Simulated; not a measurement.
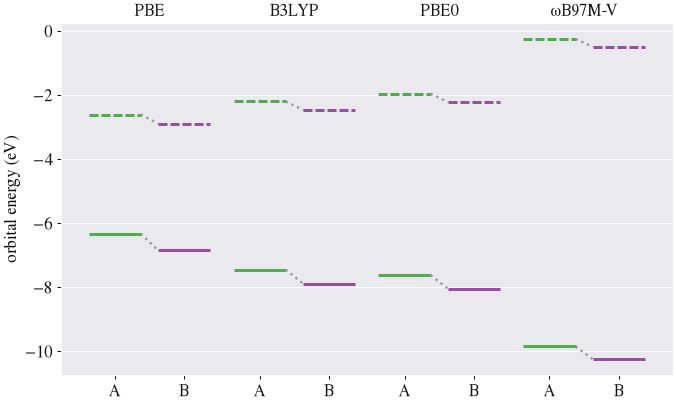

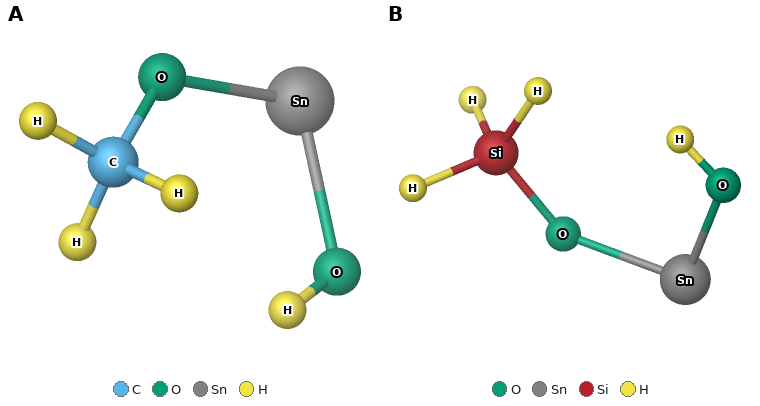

One change: A, CH₄O₂Sn (SMILES C[O][Sn][OH]), becomes B, SnSiH₄O₂ (SMILES [OH][Sn][O][SiH3]). CH₃ on O is replaced by SiH₃. HOMO (solid) and LUMO (dashed) computed in def2-TZVPP at PBE0-D4/def2-TZVP geometries, both minima by their frequencies, gas phase.

**What does the change do to HOMO and LUMO?**

PBE: the HOMO falls by 0.52 eV, the LUMO falls by 0.29 eV, and the separation goes from 3.72 to 3.96 eV. B3LYP: the HOMO falls by 0.44 eV, the LUMO falls by 0.27 eV, and the separation goes from 5.25 to 5.42 eV. PBE0: the HOMO falls by 0.42 eV, the LUMO falls by 0.26 eV, and the separation goes from 5.66 to 5.83 eV. ωB97M-V: the HOMO falls by 0.40 eV, the LUMO falls by 0.25 eV, and the separation goes from 9.60 to 9.75 eV.

**Do the functionals agree on the effect?**

They agree on the direction for both levels; the HOMO shift lies between −0.52 and −0.40 eV and the LUMO shift between −0.29 and −0.25 eV, while the separations themselves differ by up to 5.9 eV between functionals.

Caveats: core potentials past krypton; spin-orbit coupling is left out, and with Sn it can shift these values; one conformer of each flexible molecule.
